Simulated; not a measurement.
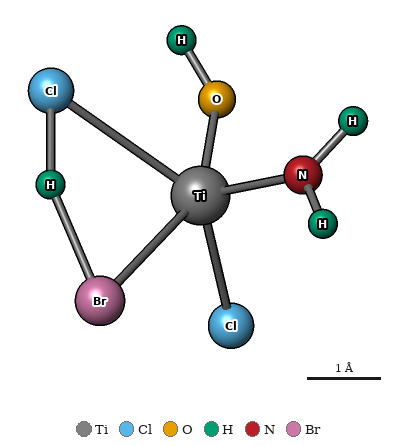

Fig. 1: The structure as given in the input (ball-and-stick view, seen at a tilt). Sticks mark near contacts.

TiNH₄BrCl₂O: molecular dynamics (part 1 of 5)

System: TiNH₄BrCl₂O.
Method: RKS PBE/def2-SVP.

It belongs to a series of runs on one base structure; here: dynamics from the highest image of the converged band.

Input
```yaml
crystal:
  periodic: [false, false, false]
  atoms:
    - { symbol: Ti, position_ang: [-0.409385, -0.034926, -0.087646] }
    - { symbol: Cl, position_ang: [0.363078, -0.512792, 2.380818] }
    - { symbol: O, position_ang: [1.325841, -0.193677, -0.399294] }
    - { symbol: H, position_ang: [2.100246, -0.364788, 0.16754] }
    - { symbol: Cl, position_ang: [-1.002512, 1.6994, -1.338622] }
    - { symbol: "N", position_ang: [-1.03976, -1.578286, -0.883331] }
    - { symbol: H, position_ang: [-2.040595, -1.759263, -1.025496] }
    - { symbol: H, position_ang: [-0.454124, -2.26283, -1.37345] }
    - { symbol: Br, position_ang: [-2.558306, 0.295258, 1.466864] }
    - { symbol: H, position_ang: [-1.100283, -0.201397, 2.353116] }
basis:
  gaussian: { orbitals: def2-SVP }
hamiltonian:
  xc: pbe
md:
  timestep: 0.5
  n_steps: 200
  ensemble: nve
  temperature: 100.0
  initial_velocities: maxwell_boltzmann
  seed: 6586
```

Hardware: 4 threads of Intel Xeon (Granite Rapids), 32 GiB of memory available, shared host.

Launched with:
```bash
dft run input.yaml --threads 4 --pin off --max-ram 5120MiB --backend cpu --events-out ev --progress --plain --runs-dir out
```

What the program printed
```
Engine: dft, x86_64-unknown-linux-gnu
Functional definition: PBE
  parameter kappa = 0.804
  parameter beta = 0.06672455060314922
  exchange = pbe_x(kappa = kappa, mu = beta*pi^2/3)
  correlation = pbe_c(beta = beta)
1662 factors; their error is unknown
mean field evaluation 1: about -121747.7459 eV, gradient 8.8e1 eV
mean field evaluation 2: about -121369.0467 eV, gradient 4.1e2 eV
mean field evaluation 4: about -121733.4280 eV, gradient 1.3e2 eV
mean field evaluation 8: about -121762.8728 eV, gradient 2.4e-1 eV
mean field -121762.87309544 eV, -4474.7030524179 hartree, gradient 1.0e-5 eV, S^2 0.000000; 0 other end points of the search recorded, 0 dependent functions left out
the calculation of the forces begins
reference -121762.87318890 eV, -4474.7030558522 hartree; 55, 55 occupied and 92, 92 virtual orbitals, 1662 factors
md step     0: t =     0.00 fs  T =   100.0 K  F+E_penalty+E_count = -121762.87309544 eV  E_kin = 0.103408 eV  conserved = -121762.76968745 eV  (50 SCF iters)
these checks for a lower state are left out or cut short: starts, cluster_reference, orbital_swaps, neighbouring_geometries, increment
1662 factors; their error is unknown
mean field evaluation 16: about -121762.8717 eV, gradient 4.3e-5 eV
mean field -121762.87174056 eV, -4474.7030026269 hartree, gradient 2.1e-5 eV, S^2 0.000000; 0 other end points of the search recorded, 0 dependent functions left out
the calculation of the forces begins
reference -121762.87183392 eV, -4474.7030060577 hartree; 55, 55 occupied and 92, 92 virtual orbitals, 1662 factors
md step     1: t =     0.50 fs  T =    98.7 K  F+E_penalty+E_count = -121762.87174056 eV  E_kin = 0.102092 eV  conserved = -121762.76964818 eV  (34 SCF iters)
[... from here on the SCF iterations and repeated set-up lines of each step are left out, up to the last step ...]
md step     2: t =     1.00 fs  T =    95.2 K  F+E_penalty+E_count = -121762.86797565 eV  E_kin = 0.098419 eV  conserved = -121762.76955638 eV  (35 SCF iters)
md step     3: t =     1.50 fs  T =    90.7 K  F+E_penalty+E_count = -121762.86322296 eV  E_kin = 0.093769 eV  conserved = -121762.76945409 eV  (35 SCF iters)
md step     4: t =     2.00 fs  T =    86.7 K  F+E_penalty+E_count = -121762.85908108 eV  E_kin = 0.089699 eV  conserved = -121762.76938190 eV  (34 SCF iters)
md step     5: t =     2.50 fs  T =    84.4 K  F+E_penalty+E_count = -121762.85668053 eV  E_kin = 0.087315 eV  conserved = -121762.76936550 eV  (35 SCF iters)
md step     6: t =     3.00 fs  T =    84.0 K  F+E_penalty+E_count = -121762.85627209 eV  E_kin = 0.086862 eV  conserved = -121762.76940963 eV  (35 SCF iters)
md step     7: t =     3.50 fs  T =    84.8 K  F+E_penalty+E_count = -121762.85716280 eV  E_kin = 0.087668 eV  conserved = -121762.76949525 eV  (35 SCF iters)
md step     8: t =     4.00 fs  T =    85.5 K  F+E_penalty+E_count = -121762.85801973 eV  E_kin = 0.088435 eV  conserved = -121762.76958507 eV  (35 SCF iters)
md step     9: t =     4.50 fs  T =    84.9 K  F+E_penalty+E_count = -121762.85745392 eV  E_kin = 0.087817 eV  conserved = -121762.76963649 eV  (35 SCF iters)
md step    10: t =     5.00 fs  T =    82.3 K  F+E_penalty+E_count = -121762.85468762 eV  E_kin = 0.085069 eV  conserved = -121762.76961903 eV  (35 SCF iters)
md step    11: t =     5.50 fs  T =    77.8 K  F+E_penalty+E_count = -121762.85001969 eV  E_kin = 0.080487 eV  conserved = -121762.76953235 eV  (35 SCF iters)
md step    12: t =     6.00 fs  T =    72.9 K  F+E_penalty+E_count = -121762.84480664 eV  E_kin = 0.075391 eV  conserved = -121762.76941518 eV  (35 SCF iters)
md step    13: t =     6.50 fs  T =    69.2 K  F+E_penalty+E_count = -121762.84085810 eV  E_kin = 0.071529 eV  conserved = -121762.76932880 eV  (35 SCF iters)
md step    14: t =     7.00 fs  T =    67.9 K  F+E_penalty+E_count = -121762.83950278 eV  E_kin = 0.070182 eV  conserved = -121762.76932113 eV  (36 SCF iters)
md step    15: t =     7.50 fs  T =    69.1 K  F+E_penalty+E_count = -121762.84086062 eV  E_kin = 0.071465 eV  conserved = -121762.76939578 eV  (36 SCF iters)
md step    16: t =     8.00 fs  T =    71.8 K  F+E_penalty+E_count = -121762.84378445 eV  E_kin = 0.074274 eV  conserved = -121762.76951085 eV  (36 SCF iters)
md step    17: t =     8.50 fs  T =    74.4 K  F+E_penalty+E_count = -121762.84649606 eV  E_kin = 0.076890 eV  conserved = -121762.76960643 eV  (36 SCF iters)
md step    18: t =     9.00 fs  T =    75.3 K  F+E_penalty+E_count = -121762.84749951 eV  E_kin = 0.077859 eV  conserved = -121762.76964018 eV  (36 SCF iters)
md step    19: t =     9.50 fs  T =    74.1 K  F+E_penalty+E_count = -121762.84624321 eV  E_kin = 0.076638 eV  conserved = -121762.76960482 eV  (36 SCF iters)
md step    20: t =    10.00 fs  T =    71.3 K  F+E_penalty+E_count = -121762.84325024 eV  E_kin = 0.073726 eV  conserved = -121762.76952380 eV  (36 SCF iters)
md step    21: t =    10.50 fs  T =    68.0 K  F+E_penalty+E_count = -121762.83976415 eV  E_kin = 0.070328 eV  conserved = -121762.76943629 eV  (36 SCF iters)
md step    22: t =    11.00 fs  T =    65.5 K  F+E_penalty+E_count = -121762.83714429 eV  E_kin = 0.067765 eV  conserved = -121762.76937914 eV  (35 SCF iters)
md step    23: t =    11.50 fs  T =    64.7 K  F+E_penalty+E_count = -121762.83628018 eV  E_kin = 0.066905 eV  conserved = -121762.76937565 eV  (36 SCF iters)
md step    24: t =    12.00 fs  T =    65.6 K  F+E_penalty+E_count = -121762.83722219 eV  E_kin = 0.067794 eV  conserved = -121762.76942821 eV  (36 SCF iters)
md step    25: t =    12.50 fs  T =    67.3 K  F+E_penalty+E_count = -121762.83914636 eV  E_kin = 0.069630 eV  conserved = -121762.76951671 eV  (35 SCF iters)
md step    26: t =    13.00 fs  T =    68.7 K  F+E_penalty+E_count = -121762.84067673 eV  E_kin = 0.071073 eV  conserved = -121762.76960358 eV  (36 SCF iters)
md step    27: t =    13.50 fs  T =    68.5 K  F+E_penalty+E_count = -121762.84047938 eV  E_kin = 0.070833 eV  conserved = -121762.76964675 eV  (23 SCF iters)
md step    28: t =    14.00 fs  T =    66.0 K  F+E_penalty+E_count = -121762.83791534 eV  E_kin = 0.068296 eV  conserved = -121762.76961887 eV  (36 SCF iters)
md step    29: t =    14.50 fs  T =    61.8 K  F+E_penalty+E_count = -121762.83344523 eV  E_kin = 0.063918 eV  conserved = -121762.76952691 eV  (36 SCF iters)
md step    30: t =    15.00 fs  T =    57.1 K  F+E_penalty+E_count = -121762.82850693 eV  E_kin = 0.059092 eV  conserved = -121762.76941466 eV  (36 SCF iters)
md step    31: t =    15.50 fs  T =    53.7 K  F+E_penalty+E_count = -121762.82483651 eV  E_kin = 0.055495 eV  conserved = -121762.76934136 eV  (36 SCF iters)
md step    32: t =    16.00 fs  T =    52.4 K  F+E_penalty+E_count = -121762.82356567 eV  E_kin = 0.054221 eV  conserved = -121762.76934493 eV  (36 SCF iters)
md step    33: t =    16.50 fs  T =    53.4 K  F+E_penalty+E_count = -121762.82464265 eV  E_kin = 0.055224 eV  conserved = -121762.76941896 eV  (36 SCF iters)
md step    34: t =    17.00 fs  T =    55.5 K  F+E_penalty+E_count = -121762.82693308 eV  E_kin = 0.057416 eV  conserved = -121762.76951756 eV  (36 SCF iters)
md step    35: t =    17.50 fs  T =    57.4 K  F+E_penalty+E_count = -121762.82890588 eV  E_kin = 0.059317 eV  conserved = -121762.76958864 eV  (36 SCF iters)
md step    36: t =    18.00 fs  T =    57.9 K  F+E_penalty+E_count = -121762.82943968 eV  E_kin = 0.059839 eV  conserved = -121762.76960112 eV  (36 SCF iters)
md step    37: t =    18.50 fs  T =    56.8 K  F+E_penalty+E_count = -121762.82831401 eV  E_kin = 0.058758 eV  conserved = -121762.76955590 eV  (37 SCF iters)
md step    38: t =    19.00 fs  T =    54.9 K  F+E_penalty+E_count = -121762.82621183 eV  E_kin = 0.056733 eV  conserved = -121762.76947871 eV  (36 SCF iters)
md step    39: t =    19.50 fs  T =    53.1 K  F+E_penalty+E_count = -121762.82432999 eV  E_kin = 0.054925 eV  conserved = -121762.76940453 eV  (37 SCF iters)
md step    40: t =    20.00 fs  T =    52.7 K  F+E_penalty+E_count = -121762.82382305 eV  E_kin = 0.054457 eV  conserved = -121762.76936569 eV  (24 SCF iters)
md step    41: t =    20.50 fs  T =    54.1 K  F+E_penalty+E_count = -121762.82529655 eV  E_kin = 0.055916 eV  conserved = -121762.76938070 eV  (36 SCF iters)
md step    42: t =    21.00 fs  T =    57.1 K  F+E_penalty+E_count = -121762.82852150 eV  E_kin = 0.059075 eV  conserved = -121762.76944601 eV  (35 SCF iters)
md step    43: t =    21.50 fs  T =    60.9 K  F+E_penalty+E_count = -121762.83247923 eV  E_kin = 0.062941 eV  conserved = -121762.76953850 eV  (37 SCF iters)
md step    44: t =    22.00 fs  T =    63.9 K  F+E_penalty+E_count = -121762.83573760 eV  E_kin = 0.066118 eV  conserved = -121762.76961911 eV  (37 SCF iters)
md step    45: t =    22.50 fs  T =    65.2 K  F+E_penalty+E_count = -121762.83706052 eV  E_kin = 0.067411 eV  conserved = -121762.76964982 eV  (36 SCF iters)
md step    46: t =    23.00 fs  T =    64.2 K  F+E_penalty+E_count = -121762.83599830 eV  E_kin = 0.066386 eV  conserved = -121762.76961256 eV  (37 SCF iters)
md step    47: t =    23.50 fs  T =    61.5 K  F+E_penalty+E_count = -121762.83314856 eV  E_kin = 0.063624 eV  conserved = -121762.76952495 eV  (37 SCF iters)
md step    48: t =    24.00 fs  T =    58.4 K  F+E_penalty+E_count = -121762.82986925 eV  E_kin = 0.060434 eV  conserved = -121762.76943545 eV  (35 SCF iters)
md step    49: t =    24.50 fs  T =    56.2 K  F+E_penalty+E_count = -121762.82753490 eV  E_kin = 0.058140 eV  conserved = -121762.76939539 eV  (35 SCF iters)
md step    50: t =    25.00 fs  T =    55.4 K  F+E_penalty+E_count = -121762.82676356 eV  E_kin = 0.057339 eV  conserved = -121762.76942454 eV  (35 SCF iters)
md step    51: t =    25.50 fs  T =    55.7 K  F+E_penalty+E_count = -121762.82711408 eV  E_kin = 0.057614 eV  conserved = -121762.76949986 eV  (35 SCF iters)
md step    52: t =    26.00 fs  T =    55.9 K  F+E_penalty+E_count = -121762.82742732 eV  E_kin = 0.057853 eV  conserved = -121762.76957432 eV  (35 SCF iters)
md step    53: t =    26.50 fs  T =    55.1 K  F+E_penalty+E_count = -121762.82653889 eV  E_kin = 0.056931 eV  conserved = -121762.76960837 eV  (36 SCF iters)
md step    54: t =    27.00 fs  T =    52.5 K  F+E_penalty+E_count = -121762.82389907 eV  E_kin = 0.054311 eV  conserved = -121762.76958771 eV  (24 SCF iters)
md step    55: t =    27.50 fs  T =    48.6 K  F+E_penalty+E_count = -121762.81980250 eV  E_kin = 0.050277 eV  conserved = -121762.76952526 eV  (36 SCF iters)
md step    56: t =    28.00 fs  T =    44.2 K  F+E_penalty+E_count = -121762.81520522 eV  E_kin = 0.045757 eV  conserved = -121762.76944828 eV  (36 SCF iters)
md step    57: t =    28.50 fs  T =    40.5 K  F+E_penalty+E_count = -121762.81130093 eV  E_kin = 0.041914 eV  conserved = -121762.76938670 eV  (36 SCF iters)
md step    58: t =    29.00 fs  T =    38.4 K  F+E_penalty+E_count = -121762.80905075 eV  E_kin = 0.039688 eV  conserved = -121762.76936287 eV  (28 SCF iters)
md step    59: t =    29.50 fs  T =    38.1 K  F+E_penalty+E_count = -121762.80882540 eV  E_kin = 0.039440 eV  conserved = -121762.76938582 eV  (36 SCF iters)
md step    60: t =    30.00 fs  T =    39.5 K  F+E_penalty+E_count = -121762.81026527 eV  E_kin = 0.040818 eV  conserved = -121762.76944720 eV  (36 SCF iters)
md step    61: t =    30.50 fs  T =    41.5 K  F+E_penalty+E_count = -121762.81241884 eV  E_kin = 0.042897 eV  conserved = -121762.76952137 eV  (36 SCF iters)
md step    62: t =    31.00 fs  T =    43.1 K  F+E_penalty+E_count = -121762.81414774 eV  E_kin = 0.044574 eV  conserved = -121762.76957355 eV  (37 SCF iters)
md step    63: t =    31.50 fs  T =    43.6 K  F+E_penalty+E_count = -121762.81466809 eV  E_kin = 0.045092 eV  conserved = -121762.76957572 eV  (36 SCF iters)
md step    64: t =    32.00 fs  T =    43.0 K  F+E_penalty+E_count = -121762.81397685 eV  E_kin = 0.044453 eV  conserved = -121762.76952409 eV  (36 SCF iters)
md step    65: t =    32.50 fs  T =    42.0 K  F+E_penalty+E_count = -121762.81288906 eV  E_kin = 0.043441 eV  conserved = -121762.76944842 eV  (37 SCF iters)
md step    66: t =    33.00 fs  T =    41.8 K  F+E_penalty+E_count = -121762.81257509 eV  E_kin = 0.043179 eV  conserved = -121762.76939645 eV  (35 SCF iters)
md step    67: t =    33.50 fs  T =    43.0 K  F+E_penalty+E_count = -121762.81383103 eV  E_kin = 0.044428 eV  conserved = -121762.76940328 eV  (36 SCF iters)
md step    68: t =    34.00 fs  T =    45.5 K  F+E_penalty+E_count = -121762.81655214 eV  E_kin = 0.047086 eV  conserved = -121762.76946589 eV  (24 SCF iters)
md step    69: t =    34.50 fs  T =    48.6 K  F+E_penalty+E_count = -121762.81977606 eV  E_kin = 0.050229 eV  conserved = -121762.76954677 eV  (36 SCF iters)
md step    70: t =    35.00 fs  T =    50.9 K  F+E_penalty+E_count = -121762.82224169 eV  E_kin = 0.052639 eV  conserved = -121762.76960260 eV  (36 SCF iters)
md step    71: t =    35.50 fs  T =    51.7 K  F+E_penalty+E_count = -121762.82305418 eV  E_kin = 0.053444 eV  conserved = -121762.76961013 eV  (37 SCF iters)
md step    72: t =    36.00 fs  T =    50.8 K  F+E_penalty+E_count = -121762.82205794 eV  E_kin = 0.052485 eV  conserved = -121762.76957338 eV  (36 SCF iters)
md step    73: t =    36.50 fs  T =    48.6 K  F+E_penalty+E_count = -121762.81979328 eV  E_kin = 0.050279 eV  conserved = -121762.76951462 eV  (36 SCF iters)
md step    74: t =    37.00 fs  T =    46.1 K  F+E_penalty+E_count = -121762.81716583 eV  E_kin = 0.047707 eV  conserved = -121762.76945885 eV  (36 SCF iters)
md step    75: t =    37.50 fs  T =    44.1 K  F+E_penalty+E_count = -121762.81504378 eV  E_kin = 0.045617 eV  conserved = -121762.76942663 eV  (37 SCF iters)
md step    76: t =    38.00 fs  T =    43.0 K  F+E_penalty+E_count = -121762.81392986 eV  E_kin = 0.044501 eV  conserved = -121762.76942867 eV  (35 SCF iters)
md step    77: t =    38.50 fs  T =    42.9 K  F+E_penalty+E_count = -121762.81379050 eV  E_kin = 0.044327 eV  conserved = -121762.76946326 eV  (35 SCF iters)
md step    78: t =    39.00 fs  T =    43.1 K  F+E_penalty+E_count = -121762.81408170 eV  E_kin = 0.044565 eV  conserved = -121762.76951689 eV  (35 SCF iters)
md step    79: t =    39.50 fs  T =    43.0 K  F+E_penalty+E_count = -121762.81397943 eV  E_kin = 0.044415 eV  conserved = -121762.76956415 eV  (36 SCF iters)
md step    80: t =    40.00 fs  T =    41.8 K  F+E_penalty+E_count = -121762.81277955 eV  E_kin = 0.043203 eV  conserved = -121762.76957689 eV  (36 SCF iters)
md step    81: t =    40.50 fs  T =    39.4 K  F+E_penalty+E_count = -121762.81032143 eV  E_kin = 0.040781 eV  conserved = -121762.76954080 eV  (36 SCF iters)
md step    82: t =    41.00 fs  T =    36.5 K  F+E_penalty+E_count = -121762.80719495 eV  E_kin = 0.037726 eV  conserved = -121762.76946846 eV  (24 SCF iters)
md step    83: t =    41.50 fs  T =    34.0 K  F+E_penalty+E_count = -121762.80453012 eV  E_kin = 0.035131 eV  conserved = -121762.76939896 eV  (36 SCF iters)
md step    84: t =    42.00 fs  T =    32.9 K  F+E_penalty+E_count = -121762.80339720 eV  E_kin = 0.034022 eV  conserved = -121762.76937494 eV  (36 SCF iters)
md step    85: t =    42.50 fs  T =    33.6 K  F+E_penalty+E_count = -121762.80416471 eV  E_kin = 0.034753 eV  conserved = -121762.76941203 eV  (36 SCF iters)
md step    86: t =    43.00 fs  T =    35.6 K  F+E_penalty+E_count = -121762.80626598 eV  E_kin = 0.036779 eV  conserved = -121762.76948667 eV  (36 SCF iters)
md step    87: t =    43.50 fs  T =    37.7 K  F+E_penalty+E_count = -121762.80855115 eV  E_kin = 0.038997 eV  conserved = -121762.76955408 eV  (36 SCF iters)
md step    88: t =    44.00 fs  T =    39.1 K  F+E_penalty+E_count = -121762.80996192 eV  E_kin = 0.040383 eV  conserved = -121762.76957898 eV  (37 SCF iters)
md step    89: t =    44.50 fs  T =    39.2 K  F+E_penalty+E_count = -121762.81007072 eV  E_kin = 0.040514 eV  conserved = -121762.76955652 eV  (37 SCF iters)
md step    90: t =    45.00 fs  T =    38.4 K  F+E_penalty+E_count = -121762.80918880 eV  E_kin = 0.039684 eV  conserved = -121762.76950492 eV  (36 SCF iters)
md step    91: t =    45.50 fs  T =    37.4 K  F+E_penalty+E_count = -121762.80809374 eV  E_kin = 0.038641 eV  conserved = -121762.76945266 eV  (36 SCF iters)
md step    92: t =    46.00 fs  T =    36.9 K  F+E_penalty+E_count = -121762.80759441 eV  E_kin = 0.038172 eV  conserved = -121762.76942228 eV  (36 SCF iters)
md step    93: t =    46.50 fs  T =    37.5 K  F+E_penalty+E_count = -121762.80816377 eV  E_kin = 0.038738 eV  conserved = -121762.76942555 eV  (36 SCF iters)
md step    94: t =    47.00 fs  T =    39.0 K  F+E_penalty+E_count = -121762.80974748 eV  E_kin = 0.040286 eV  conserved = -121762.76946181 eV  (36 SCF iters)
md step    95: t =    47.50 fs  T =    40.9 K  F+E_penalty+E_count = -121762.81177538 eV  E_kin = 0.042257 eV  conserved = -121762.76951874 eV  (36 SCF iters)
md step    96: t =    48.00 fs  T =    42.3 K  F+E_penalty+E_count = -121762.81336077 eV  E_kin = 0.043786 eV  conserved = -121762.76957461 eV  (24 SCF iters)
md step    97: t =    48.50 fs  T =    42.6 K  F+E_penalty+E_count = -121762.81364918 eV  E_kin = 0.044046 eV  conserved = -121762.76960328 eV  (35 SCF iters)
md step    98: t =    49.00 fs  T =    41.2 K  F+E_penalty+E_count = -121762.81222723 eV  E_kin = 0.042642 eV  conserved = -121762.76958484 eV  (36 SCF iters)
md step    99: t =    49.50 fs  T =    38.6 K  F+E_penalty+E_count = -121762.80941866 eV  E_kin = 0.039899 eV  conserved = -121762.76951990 eV  (36 SCF iters)
md step   100: t =    50.00 fs  T =    35.6 K  F+E_penalty+E_count = -121762.80625408 eV  E_kin = 0.036817 eV  conserved = -121762.76943726 eV  (36 SCF iters)
md step   101: t =    50.50 fs  T =    33.5 K  F+E_penalty+E_count = -121762.80401650 eV  E_kin = 0.034634 eV  conserved = -121762.76938221 eV  (35 SCF iters)
md step   102: t =    51.00 fs  T =    33.0 K  F+E_penalty+E_count = -121762.80354881 eV  E_kin = 0.034160 eV  conserved = -121762.76938855 eV  (28 SCF iters)
md step   103: t =    51.50 fs  T =    34.1 K  F+E_penalty+E_count = -121762.80475395 eV  E_kin = 0.035302 eV  conserved = -121762.76945175 eV  (36 SCF iters)
md step   104: t =    52.00 fs  T =    35.9 K  F+E_penalty+E_count = -121762.80666371 eV  E_kin = 0.037132 eV  conserved = -121762.76953141 eV  (36 SCF iters)
md step   105: t =    52.50 fs  T =    37.2 K  F+E_penalty+E_count = -121762.80804720 eV  E_kin = 0.038468 eV  conserved = -121762.76957944 eV  (37 SCF iters)
md step   106: t =    53.00 fs  T =    37.3 K  F+E_penalty+E_count = -121762.80814303 eV  E_kin = 0.038572 eV  conserved = -121762.76957102 eV  (36 SCF iters)
md step   107: t =    53.50 fs  T =    36.3 K  F+E_penalty+E_count = -121762.80705273 eV  E_kin = 0.037538 eV  conserved = -121762.76951439 eV  (36 SCF iters)
md step   108: t =    54.00 fs  T =    35.0 K  F+E_penalty+E_count = -121762.80562552 eV  E_kin = 0.036184 eV  conserved = -121762.76944129 eV  (36 SCF iters)
md step   109: t =    54.50 fs  T =    34.4 K  F+E_penalty+E_count = -121762.80498305 eV  E_kin = 0.035597 eV  conserved = -121762.76938642 eV  (36 SCF iters)
md step   110: t =    55.00 fs  T =    35.4 K  F+E_penalty+E_count = -121762.80597978 eV  E_kin = 0.036607 eV  conserved = -121762.76937234 eV  (24 SCF iters)
md step   111: t =    55.50 fs  T =    38.1 K  F+E_penalty+E_count = -121762.80883792 eV  E_kin = 0.039433 eV  conserved = -121762.76940517 eV  (36 SCF iters)
md step   112: t =    56.00 fs  T =    42.1 K  F+E_penalty+E_count = -121762.81305422 eV  E_kin = 0.043582 eV  conserved = -121762.76947203 eV  (35 SCF iters)
```

Timing: the PBE/def2-SVP dynamics run behind this (10 atoms in its input) took 4.5 min of wall time on 4 threads of Intel Xeon 6975P-C (Granite Rapids). The machine was shared, so the time is rough. The program was a development build.
